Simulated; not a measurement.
# CH₃NOSn (Sn(NCO)H3): what the fields show

```yaml
atoms:
  - { symbol: Sn, position_ang: [-0.0181, 0.0190, -1.1626] }
  - { symbol: N, position_ang: [-0.1805, 0.2612, 0.8488] }
  - { symbol: C, position_ang: [0.0053, 0.0040, 2.0107] }
  - { symbol: O, position_ang: [0.1548, -0.2014, 3.1608] }
  - { symbol: H, position_ang: [1.6525, -0.0179, -1.5130] }
  - { symbol: H, position_ang: [-0.8057, 1.3830, -1.8109] }
  - { symbol: H, position_ang: [-0.8084, -1.4479, -1.5339] }
```

Geometry: r2SCAN-D4/def2-SVP; core potentials replace the inner electrons of Sn.

The calculation used RKS PBE0-D4/def2-TZVP.

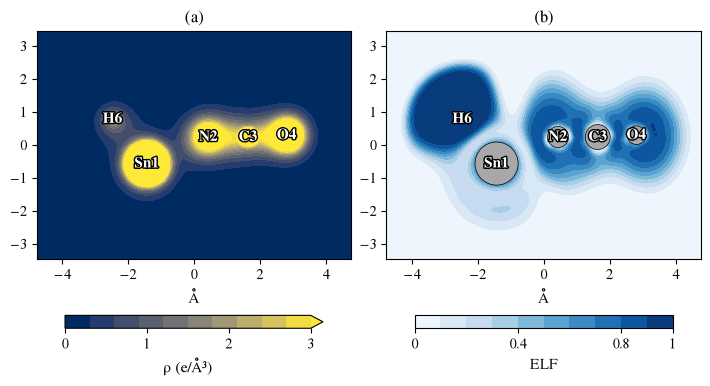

Figure 1. (a) electron density; (b) electron localisation function on the plane of atoms N2, Sn1 and H6. Grey discs cover the atomic cores in the ELF map.

What does the map show?

Answer. The section cuts through Sn, N, C, O and H sites.
C–O (1.18 Å): ρ at the midpoint is about 3.6 e/Å³; the ELF peaks at about 0.85 between the atoms; a short, multiple covalent bond.
C–N (1.20 Å): ρ at the midpoint is about 3.1 e/Å³; the ELF peaks at about 0.85 between the atoms; a short, multiple covalent bond.
Sn–N (2.03 Å): ρ is about 0.73 e/Å³ halfway; the ELF peaks at about 0.85 in the valence shell of N, 0.7 Å from its nucleus, and is about 0.20 at the midpoint.
Sn–H (1.70 Å): ρ at the midpoint is about 1.2 e/Å³; the ELF climbs to about 1 towards the hydrogen.
The ELF also peaks beside O4 and N2, away from the bonds: lone-pair regions.

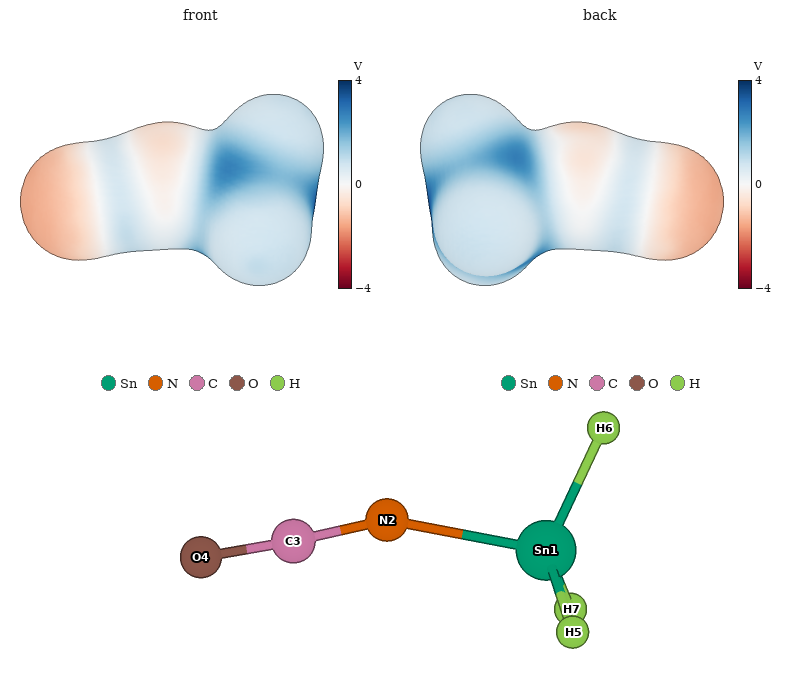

Figure 2. The electrostatic potential painted on the density surface at 0.004 e/bohr³, seen from the front and from behind; the colour scale runs from red (negative) to blue (positive). The bare structure is drawn below in the same view.

Which sites attract a positive test charge, and which a negative one?

Answer. A positive charge is drawn to the negative regions and a negative charge to the positive ones. The most negative region (about −1.5 V) lies over O4, the most positive (about +3.4 V) over Sn1. O4 is a likely acceptor of a hydrogen bond.

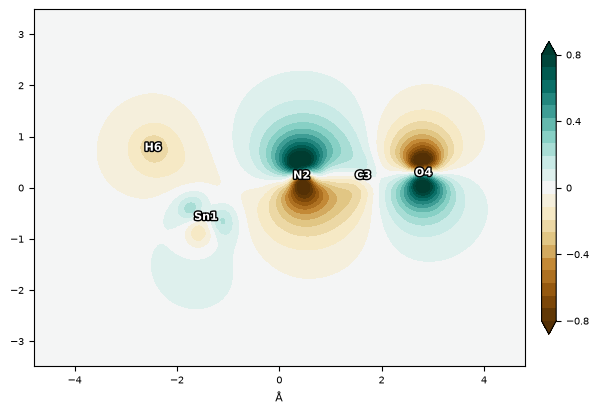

Figure 3. The HOMO−1 on the plane of atoms N2, Sn1 and H6 (values in Å⁻³ᐟ²; the overall sign is arbitrary).

What is the character of this orbital?

Answer. It lies mainly on N2 (about 45 %), O4 (about 30 %), C3 (about 10 %) and Sn1 (about 10 %); largely a combination of lone pairs on N2 and O4. Its energy is −8.21 eV.

The PBE0-D4/def2-TZVP single point behind this (7 atoms in its input) took 2.1 s (wall time) on 2 threads of AMD EPYC 7R13. Launch command: `dft run in.yaml --threads 2 --pin off --events-out ev --progress --plain --max-ram 32768MiB --backend cpu`. The host was shared with other jobs. The program was a development build.
